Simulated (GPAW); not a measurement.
**Near-edge structure at the O K edge of Ti2MnO4 (Fd-3m)**

What does one-electron theory with a core hole give for the O K edge of Ti2MnO4 (Fd-3m)?

Program: GPAW 26.7.0. Level of theory: X-ray absorption from dipole matrix elements to empty bands, plane-wave PAW LDA+U. Results are calculated unless marked as measured.

## (1) The starting structure

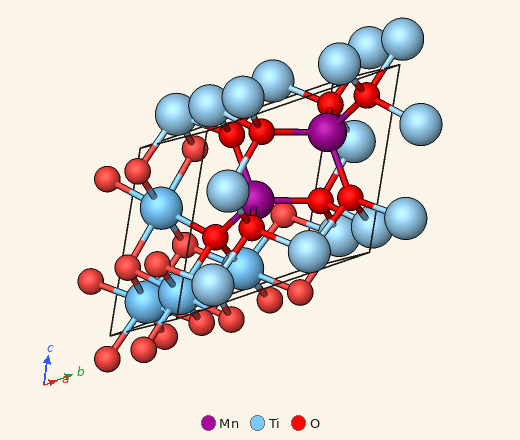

Start, viewed slightly off an axis; manganese purple, titanium blue, oxygen red. Some periodic images of atoms are drawn too.

Coordinates:

```
Mn Ti O
1.0
     0.00000    4.32801    4.32801
     4.32801    0.00000    4.32801
     4.32801    4.32801    0.00000
Mn Ti O
2 4 8
Direct
  0.50000 0.50000 0.50000
  0.75000 0.75000 0.75000
  0.12500 0.62500 0.12500
  0.12500 0.12500 0.12500
  0.12500 0.12500 0.62500
  0.62500 0.12500 0.12500
  0.88633 0.34102 0.88633
  0.36367 0.36367 0.36367
  0.88633 0.88633 0.34102
  0.36367 0.36367 0.90898
  0.36367 0.90898 0.36367
  0.34102 0.88633 0.88633
  0.88633 0.88633 0.88633
  0.90898 0.36367 0.36367
```

## (2) The field without a hole

The ground state comes first: it tells whether the system has a gap, which decides how the excited electron is treated.

The input, scf.py:

```python
import numpy as np
from ase import Atoms
from ase.parallel import parprint, paropen
from gpaw import GPAW, PW, FermiDirac, Mixer, MixerDif, setup_paths
from gpaw.test import gen
setup_paths.insert(0, '.')
gen('O', name='nch1s', xcname='LDA', corehole=(1, 0, 0), write_xml=True)
from gpaw.mpi import world
world.barrier()

atoms = Atoms('Mn2Ti4O8',
    cell=[[0, 4.32801134, 4.32801134],
     [4.32801134, 0, 4.32801134],
     [4.32801134, 4.32801134, 0]],
    scaled_positions=[[0.5, 0.5, 0.5],
     [0.75, 0.75, 0.75],
     [0.125, 0.625, 0.125],
     [0.125, 0.125, 0.125],
     [0.125, 0.125, 0.625],
     [0.625, 0.125, 0.125],
     [0.88632667, 0.34102, 0.88632667],
     [0.36367333, 0.36367333, 0.36367333],
     [0.88632667, 0.88632667, 0.34102],
     [0.36367333, 0.36367333, 0.90898],
     [0.36367333, 0.90898, 0.36367333],
     [0.34102, 0.88632667, 0.88632667],
     [0.88632667, 0.88632667, 0.88632667],
     [0.90898, 0.36367333, 0.36367333]],
    magmoms=[4.0, -4.0, 0.0, 0.0, 0.0, 0.0, 0.0, 0.0, 0.0, 0.0, 0.0, 0.0, 0.0, 0.0],
    pbc=True)
atoms.calc = calc = GPAW(legacy_gpaw=True, mode=PW(500), xc='LDA', setups={'Mn': ':d,4', 6: 'nch1s'},
    kpts={'size': (3, 3, 3), 'gamma': True}, occupations=FermiDirac(0.05),
    charge=0, mixer=MixerDif(0.05, 8, 50), maxiter=150,
    convergence={'density': 0.0001}, txt='scf.txt')
energy = atoms.get_potential_energy() + calc.get_reference_energy()
ef = calc.get_fermi_level()
out = dict(energy=energy, fermi=ef, forces=atoms.get_forces().tolist(), magmoms=atoms.get_magnetic_moments().tolist())
parprint(f'all-electron energy {energy:.4f} eV, Fermi level {ef:.4f} eV')
ev = np.array([[calc.get_eigenvalues(k, s) for k in range(len(calc.get_ibz_k_points()))] for s in range(calc.get_number_of_spins())])
out['homo'], out['lumo'], out['counts'] = ev[ev < ef].max(), ev[ev > ef].min(), sorted(set((ev < ef).sum((0, 2)).tolist()))
out['filled'] = (ev[:, 0] < ef).sum(1).tolist()
import json
with paropen('out.json', 'w') as f:
    json.dump(out, f)
```

On the command line:

```bash
OMP_NUM_THREADS=1 mpirun -n 4 gpaw python scf.py
```

Numbers of over 12 decimals in the logs are rounded to 6 here.

Output:

```text
Input parameters:
  convergence: {density: 0.0001}
  kpts: {gamma: True,
         size: (3, 3, 3)}
  maxiter: 150
  mixer: {backend: pulay,
          beta: 0.05,
          method: difference,
          nmaxold: 8,
          weight: 50}
  mode: {ecut: 500.0,
         name: pw}
  occupations: {fixmagmom: False,
                name: fermi-dirac,
                width: 0.05}
  setups: {6: nch1s,
           Mn: :d,4}

Initialize ...

[... PAW data sets ...]

Reference energy: -171830.004732  # eV

Spin-polarized calculation.
Initial magnetic moment: 0.000000

[... convergence settings ...]
Symmetries present (total): 6
  [... symmetry matrices ...]

27 k-points: 3 x 3 x 3 Monkhorst-Pack grid
6 k-points in the irreducible part of the Brillouin zone
       k-points in crystal coordinates                weights
   0:     0.00000000    0.00000000    0.00000000          1/27
   1:     0.00000000    0.33333333    0.00000000          2/27
   2:     0.33333333   -0.33333333    0.33333333          6/27
   3:     0.33333333    0.33333333   -0.33333333          6/27
   4:     0.33333333    0.33333333    0.00000000          6/27
   5:     0.33333333    0.33333333    0.33333333          6/27

Wave functions: Plane wave expansion
  Cutoff energy: 500.000 eV
  Number of coefficients (min, max): 4092, 4128
  Pulay-stress correction: 0.000000 eV/Ang^3 (de/decut=0.000000)
  Using FFTW library
  Wavefunction extrapolation:
    Improved wavefunction reuse through dual PAW basis

Occupation numbers: Fermi-Dirac:
  width: 0.0500  # eV

Eigensolver
   Davidson(niter=2)

Densities:
  Coarse grid: 32*32*32 grid
  Fine grid: 64*64*64 grid
  Total Charge: 0.000000

Density mixing:
  Method: difference
  Backend: pulay
  Linear mixing parameter: 0.05
  old densities: 8
  Width of damping distribution: 1.1
  Damping of long wavelength oscillations: 50

[... Hamiltonian set-up ...]
Number of atoms: 14
Number of atomic orbitals: 110
Number of bands in calculation: 80
Number of valence electrons: 126
Bands to converge: occupied

... initialized

Initializing position-dependent things.

Density initialized from atomic densities
Creating initial wave functions:
  80 bands from LCAO basis set

                            O
                    O
                        Mn
                      O
               O          O
                   O
                 Mn
                     O
         Ti   O

             Ti
              Ti
       Ti

Atomic positions and initial magnetic moments

Positions:
   0 Mn     4.328011    4.328011    4.328011    ( 0.0000,  0.0000,  4.0000)
   1 Mn     6.492017    6.492017    6.492017    ( 0.0000,  0.0000, -4.0000)
   2 Ti     3.246009    1.082003    3.246009    ( 0.0000,  0.0000,  0.0000)
   3 Ti     1.082003    1.082003    1.082003    ( 0.0000,  0.0000,  0.0000)
   4 Ti     3.246009    3.246009    1.082003    ( 0.0000,  0.0000,  0.0000)
   5 Ti     1.082003    3.246009    3.246009    ( 0.0000,  0.0000,  0.0000)
   6 O      5.311970    7.672064    5.311970    ( 0.0000,  0.0000,  0.0000)
[...]
11 O      7.672064    5.311970    5.311970    ( 0.0000,  0.0000,  0.0000)
  12 O      7.672064    7.672064    7.672064    ( 0.0000,  0.0000,  0.0000)
  13 O      3.147965    5.508058    5.508058    ( 0.0000,  0.0000,  0.0000)

Unit cell:
           periodic     x           y           z      points  spacing
  1. axis:    yes    0.000000    4.328011    4.328011    32     0.1562
  2. axis:    yes    4.328011    0.000000    4.328011    32     0.1562
  3. axis:    yes    4.328011    4.328011    0.000000    32     0.1562

  Lengths:   6.120732   6.120732   6.120732
  Angles:   60.000000  60.000000  60.000000

Effective grid spacing dv^(1/3) = 0.1704

iter:   1  -139.305319                   -0.0000
iter:   2  -136.561702   -0.88  -1.03    -0.0000
iter:   3  -128.739085   +0.08  -1.08    +0.0000
iter:   4  -128.882526   -0.90  -1.43    -0.0000
iter:   5  -131.123232   -0.56  -1.47    -0.0000
iter:   6  -128.844695   -0.44  -1.47    -0.0000
iter:   7  -128.864436   -1.12  -1.87    +0.0000
iter:   8  -128.505411   -2.02  -1.95    +0.0000
iter:   9  -128.518170   -3.20  -2.49    +0.0000
iter:  10  -128.480671c  -2.61  -2.45    +0.0000
iter:  11  -128.474348c  -3.55  -2.42    +0.0000
iter:  12  -128.453888c  -2.90  -2.50    +0.0000
iter:  13  -128.451048c  -2.86  -2.85    +0.0000
iter:  14  -128.453431c  -3.22  -3.52    +0.0000
iter:  15  -128.453610c  -4.02  -3.34    +0.0000
iter:  16  -128.452433c  -4.47  -3.55    +0.0000
iter:  17  -128.452553c  -4.71  -4.13c   +0.0000
iter:  18  -128.452679c  -4.86  -3.87    +0.0000
iter:  19  -128.452485c  -5.27  -3.62    +0.0000
iter:  20  -128.452477c  -5.85  -4.08c   +0.0000
iter:  21  -128.452476c  -6.39  -4.27c   +0.0000
iter:  22  -128.452464c  -5.44  -4.42c   +0.0000
iter:  23  -128.452474c  -6.01  -4.36c   -0.0000
iter:  24  -128.452467c  -6.20  -4.53c   -0.0000
iter:  25  -128.452467c  -7.33  -4.88c   -0.0000
iter:  26  -128.452466c  -8.28c -5.24c   -0.0000

Converged after 26 iterations.

Dipole moment: (-7.292995, -7.293008, -7.292995) |e|*Ang

Total magnetic moment: (0.000000, 0.000000, -0.000000)
Local magnetic moments:
   0 Mn ( 0.000000,  0.000000,  4.416520)
   1 Mn ( 0.000000,  0.000000, -4.416520)
   2 Ti ( 0.000000,  0.000000, -0.000001)
   3 Ti ( 0.000000,  0.000000,  0.000000)
   4 Ti ( 0.000000,  0.000000,  0.000000)
   5 Ti ( 0.000000,  0.000000,  0.000000)
   6 O  ( 0.000000,  0.000000, -0.008809)
   7 O  ( 0.000000,  0.000000,  0.008807)
   8 O  ( 0.000000,  0.000000, -0.008807)
   9 O  ( 0.000000,  0.000000,  0.008807)
  10 O  ( 0.000000,  0.000000,  0.008809)
  11 O  ( 0.000000,  0.000000, -0.008807)
  12 O  ( 0.000000,  0.000000, -0.008807)
  13 O  ( 0.000000,  0.000000,  0.008807)

Energy contributions relative to reference atoms: (reference = -171830.004732)

Kinetic:       +103.558787
Potential:     -107.148761
External:        +0.000000
XC:            -124.983554
Entropy (-ST):   -0.086999
Local:           +0.164562
SIC:             +0.000000
--------------------------
Free energy:   -128.495965
Extrapolated:  -128.452466

Spin contamination: 4.868946 electrons
Showing only first 2 kpts
                      Up                     Down
 Kpt  Band  Eigenvalues  Occupancy  Eigenvalues  Occupancy
  0    61      7.13685    1.00000      7.13685    1.00000
  0    62      7.13685    1.00000      7.13685    1.00000
  0    63      7.74596    0.99906      7.74596    0.99906
  0    64      8.39850    0.00229      8.39850    0.00229

  1    61      7.61535    0.99993      7.61535    0.99993
  1    62      7.61536    0.99993      7.61536    0.99993
  1    63      8.02963    0.78557      8.02963    0.78557
  1    64      8.39220    0.00259      8.39219    0.00259

Fermi level: 8.09455

No gap
No difference between direct/indirect transitions

Forces in eV/Ang:
  0 Mn    0.00001   -0.00001    0.00001
  1 Mn   -0.00001    0.00001   -0.00001
  2 Ti   -0.00000    0.00000   -0.00000
  3 Ti    0.00000   -0.00000    0.00000
  4 Ti    0.00000   -0.00000    0.00000
  5 Ti    0.00000   -0.00000    0.00000
  6 O    -0.19491    0.19491   -0.19491
[...]
11 O     0.19475   -0.19475   -0.19470
 12 O     0.19475    0.19470    0.19475
 13 O    -0.19475    0.19475    0.19470
Scalar-relativistic atomic LDA calculation for O (Oxygen, Z=8)
Core hole in 1s state (1s occupation: 2.0)
300 radial gridpoints.
|------------------------------------------------|
|------------------------------------------------|
[... the atom generator's iteration count ...]

Energy contributions:
-------------------------
Kinetic:      +74.266897
XC:            -7.772280
Potential:   -141.018865
-------------------------
Total:        -74.524248

state      eigenvalue         ekin         rmax
-----------------------------------------------
1s^2.0 :   -18.772897    28.821965        0.130
2s^2.0 :    -0.872866     3.204810        0.874
2p^4.0 :    -0.337925     2.553337        0.813
-----------------------------------------------
(units: Bohr and Hartree)

Generating PAW setup
Kinetic energy of the core from tauc = 57.689706
Cutoffs:
rc(s)=1.300
rc(p)=1.130
rc(d)=1.170
rc(vbar)=1.300
rc(comp)=1.260
rc(nct)=1.300

Kinetic energy of the core states: 57.643930
Charge: 0.0
Core electrons: 2.0
Valence electrons: 6.0
Pseudo-core charge: 0.000776
Shape function alpha=6.299
Pseudo-electron charge 5.666261
state    eigenvalue         norm
--------------------------------
2s(2) :    -0.872866     1.079797
*s    :     0.127134
2p(4) :    -0.337925     0.876472
*p    :     0.662075
*d    :     0.000000
--------------------------------

Diagonalizing with gridspacing h=0.050

state   all-electron     PAW
-------------------------------
2s:      -0.872866    -0.873954
2p:      -0.337925    -0.341740
*d:                    0.050276
*f:                    0.077289
-------------------------------
all-electron energy -171958.4572 eV, Fermi level 8.0946 eV
```

Wall time 45 s (4 MPI ranks of Arm Neoverse V2, shared host); peak memory 0.33 GiB; 3 min of CPU time.

The mesh shows no gap, so the system is treated as a metal and the core electron is put at the Fermi level (neutral cell).

Site moments (μB): 4.42, -4.42, 0.00, 0.00, 0.00, 0.00, -0.01, 0.01, -0.01, 0.01, 0.01, -0.01, -0.01, 0.01.

## (3) Cell without a hole, the energy reference

The photon energy needs a difference of total energies, so the cell and mesh of the coming hole run are first run without a hole.

Changes to scf.py since step 2:

```diff
@@ -31,3 +31,3 @@
 atoms.calc = calc = GPAW(legacy_gpaw=True, mode=PW(500), xc='LDA', setups={'Mn': ':d,4', 6: 'nch1s'},
-    kpts={'size': (3, 3, 3), 'gamma': True}, occupations=FermiDirac(0.05),
+    kpts={'size': (3, 3, 3), 'gamma': True}, occupations=FermiDirac(0.1),
     charge=0, mixer=MixerDif(0.05, 8, 50), maxiter=150,
```

Output:

```text
Input parameters:
  convergence: {density: 0.0001}
  kpts: {gamma: True,
         size: (3, 3, 3)}
  maxiter: 150
  mixer: {backend: pulay,
          beta: 0.05,
          method: difference,
          nmaxold: 8,
          weight: 50}
  mode: {ecut: 500.0,
         name: pw}
  occupations: {fixmagmom: False,
                name: fermi-dirac,
                width: 0.1}
  setups: {6: nch1s,
           Mn: :d,4}

[...]
2s(2) :    -0.872866     1.079797
*s    :     0.127134
2p(4) :    -0.337925     0.876472
*p    :     0.662075
*d    :     0.000000
--------------------------------

Diagonalizing with gridspacing h=0.050

state   all-electron     PAW
-------------------------------
2s:      -0.872866    -0.873954
2p:      -0.337925    -0.341740
*d:                    0.050276
*f:                    0.077289
-------------------------------
all-electron energy -171958.4650 eV, Fermi level 8.0787 eV
[key lines of the parts left out:]
Converged after 27 iterations.
Dipole moment: (-7.284221, -7.284229, -7.284221) |e|*Ang
Free energy:   -128.623549
Fermi level: 8.07868
```

Elapsed: 48 s, on 4 MPI ranks; peak memory 0.33 GiB; 3.2 min of CPU time.

Reference energy: -171958.465 eV with the cores included.

(Part 1 of 2 ends here.)

[Banner, clock and machine lines of the logs are left out without a mark of their own.]

[Logs are printed without paths, hosts, clocks, repeated set-up lines and the standing remarks that a program may print on its own settings, such as how far it seeks lower states.]

[Hosts, paths, dates, database ids (printed as entryN), source tags and the programs' standing remarks are cut or masked in the printed files.]

[Lists of maxima count a maximum above −3 eV only where it reaches 4 % of the highest in the window and stands out from its surroundings by 2 % of it (1.5 % where it reaches 55 %); shoulders and weaker maxima are passed over, and of the rest the first, up to two pre-edge ones and the few strongest are named.]
